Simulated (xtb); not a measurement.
# GFN2-xTB run of C2H6Se (dimethyl selenide)

We compute a structure relaxation of C2H6Se (dimethyl selenide). 

Program for the calculation: xtb 6.7.1.

4 further runs of the same task are left out: 4 set aside as unsound or not needed.

### 1 The molecule

The species is C2H6Se (9 atoms), meant as a singlet with charge 0. SMILES: `C[Se]C`. All atoms were displaced at random from a relaxed shape. The run starts from this shape.

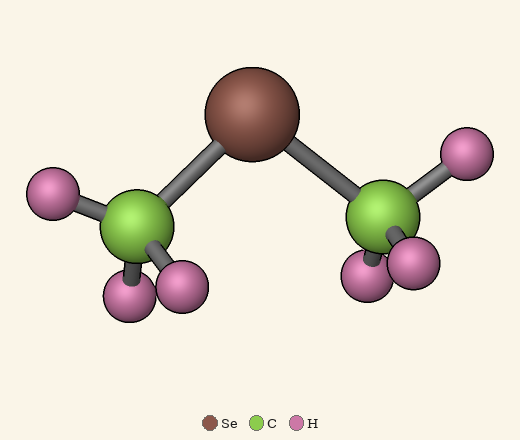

Viewed from a chosen angle; selenium brown, carbon green, hydrogen pink.

### 2 A structure relaxation at GFN2-xTB

geom.xyz reads:

```xyz
9
start
Se    -0.02206     0.04173    -1.24093
C      1.40688    -0.09462     0.02205
H      1.40678    -0.93852     0.63035
H      1.41974     0.87238     0.60286
H      2.40316     0.06432    -0.58446
C     -1.48125     0.03717    -0.11493
H     -1.29053     0.91752     0.63184
H     -1.36806    -0.91308     0.61416
H     -2.40344     0.00354    -0.56344
```

Run with:

```sh
xtb geom.xyz --chrg 0 -o vtight > run.log 2> xtb.err
```

The log of the run:

```text
* xtb version 6.7.1
[...]
          :  # basis functions                  24          :
[...]
          :  # electrons                        20          :
[...]
          :  Hamiltonian                  GFN2-xTB          :
[...]
          :  net charge                          0          :
          :  unpaired electrons                  0          :
[...]
   *** convergence criteria satisfied after 11 iterations ***
[...]
   *** GEOMETRY OPTIMIZATION CONVERGED AFTER 13 ITERATIONS ***
[...]
   *** convergence criteria satisfied after 3 iterations ***
[...]
         ::                     SUMMARY                     ::
         :::::::::::::::::::::::::::::::::::::::::::::::::::::
         :: total energy             -10.498585262559 Eh    ::
         :: gradient norm              0.000048282583 Eh/a0 ::
         :: HOMO-LUMO gap              4.177152948791 eV    ::
         ::.................................................::
         :: SCC energy               -10.611948525669 Eh    ::
         :: -> isotropic ES            0.003081465193 Eh    ::
         :: -> anisotropic ES          0.001531877866 Eh    ::
         :: -> anisotropic XC          0.007021694723 Eh    ::
         :: -> dispersion             -0.003928243644 Eh    ::
         :: repulsion energy           0.113363263110 Eh    ::
         :: add. restraining           0.000000000000 Eh    ::
         :: total charge               0.000000000000 e     ::
         :::::::::::::::::::::::::::::::::::::::::::::::::::::
[...]
        10        2.0000           -0.3571760              -9.7193 (HOMO)
        11                         -0.2036684              -5.5421 (LUMO)
[...]
     #   Z          covCN         q      C6AA      α(0)
     1  34 Se       1.936    -0.220   243.233    27.176
     2   6 C        3.742    -0.063    21.778     6.658
     3   1 H        0.925     0.056     2.250     2.346
     4   1 H        0.925     0.056     2.250     2.346
     5   1 H        0.925     0.061     2.182     2.310
     6   6 C        3.742    -0.063    21.778     6.658
     7   1 H        0.925     0.056     2.250     2.346
     8   1 H        0.925     0.056     2.250     2.346
     9   1 H        0.925     0.061     2.182     2.310
[...]
     #   Z sym  total        # sym  WBO       # sym  WBO       # sym  WBO
 ---------------------------------------------------------------------------
     1  34 Se   2.243 --     6 C    1.055     2 C    1.055
     2   6 C    3.986 --     1 Se   1.055     3 H    0.972     4 H    0.972
                             5 H    0.970
     3   1 H    0.997 --     2 C    0.972
     4   1 H    0.997 --     2 C    0.972
     5   1 H    0.996 --     2 C    0.970
     6   6 C    3.986 --     1 Se   1.055     7 H    0.972     8 H    0.972
                             9 H    0.970
     7   1 H    0.997 --     6 C    0.972
     8   1 H    0.997 --     6 C    0.972
     9   1 H    0.996 --     6 C    0.970
 ---------------------------------------------------------------------------
[...]
molecular dipole:
                 x           y           z       tot (Debye)
 q only:       -0.000      -0.012       0.670
   full:       -0.000      -0.018       1.022       2.597
molecular quadrupole (traceless):
[...]
          | TOTAL ENERGY              -10.498585262559 Eh   |
          | GRADIENT NORM               0.000048282583 Eh/α |
          | HOMO-LUMO GAP               4.177152948791 eV   |
           -------------------------------------------------
[...]
```

Standard error:

```text
normal termination of xtb
```

It also wrote xtbopt.xyz:

```text
9
 energy: -10.498585262559 gnorm: 0.000048282583 xtb: 6.7.1
Se           0.00809286130939        0.02225087425617       -1.30172210493322
C            1.46874269106483       -0.01433586826483       -0.00637513167681
H            1.39334978591031       -0.91894846912133        0.59245246248167
H            1.40903242195825        0.86869011004115        0.62552113926893
H            2.40205744461292       -0.01224772835447       -0.56190213404264
C           -1.45293273228843        0.01250719234987       -0.00641137598343
H           -1.37871338057085        0.89576779225904        0.62360035057157
H           -1.39234468249164       -0.89196566574122        0.59436674917978
H           -2.38606440950479        0.02872176257563       -0.56202995486585
```

Wall time 0.15 s (1 thread of AMD EPYC (Zen 3), shared host).

The path in brief:

```tsv
step	energy from the first frame kept (eV)
0	0.0000
1	-0.6220
2	-0.7156
3	-0.7325
4	-0.7335
5	-0.7342
6	-0.7343
7	-0.7344
8	-0.7344
9	-0.7344
10	-0.7344
11	-0.7344
12	-0.7344
```

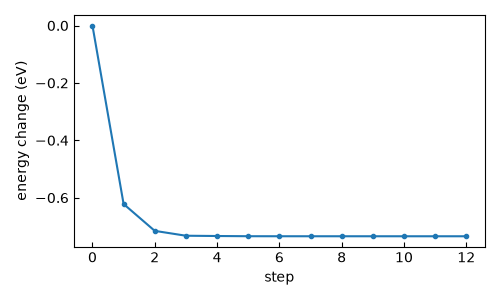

Energy along the run.

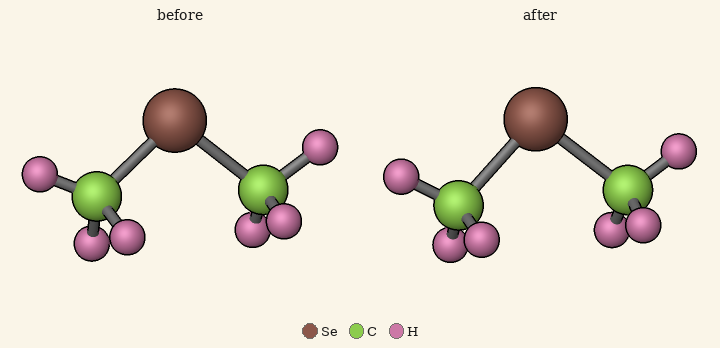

Before and after, at one scale.

After the run. Bond lengths: Se1–C2 1.953 Å, Se1–C6 1.953 Å, C2–H3 1.087 Å, C2–H4 1.087 Å, C2–H5 1.086 Å, C6–H7 1.087 Å, C6–H8 1.088 Å, C6–H9 1.086 Å. Some angles: C2–Se1–C6 96.9°, Se1–C2–H3 109.2°, Se1–C2–H4 109.2°, Se1–C2–H5 107.7°, Se1–C6–H7 109.2°, Se1–C6–H8 109.2°, Se1–C6–H9 107.7°, H3–C2–H4 110.6°, H3–C2–H5 110.0°, H4–C2–H5 110.0°.

### 3 Results

At GFN2-xTB:

| quantity | value |
| --- | --- |
| total energy at the end | -10.49859 Eh |
| dipole moment | 2.60 D |
| HOMO energy | -9.72 eV |
| LUMO energy | -5.54 eV |
| HOMO–LUMO gap | 4.18 eV |
| dispersion energy | -10.31 kJ/mol |
| mean polarisability (D4 model) | 54.5 bohr³ |

In words: At the final geometry: Bond lengths: Se1–C2 1.953 Å, Se1–C6 1.953 Å, C2–H3 1.087 Å, C2–H4 1.087 Å, C2–H5 1.086 Å, C6–H7 1.087 Å, C6–H8 1.088 Å, C6–H9 1.086 Å. Some angles: C2–Se1–C6 96.9°, Se1–C2–H3 109.2°, Se1–C2–H4 109.2°, Se1–C2–H5 107.7°, Se1–C6–H7 109.2°, Se1–C6–H8 109.2°, Se1–C6–H9 107.7°, H3–C2–H4 110.6°, H3–C2–H5 110.0°, H4–C2–H5 110.0°. The optimisation took 13 steps and changed the energy by -0.734 eV.
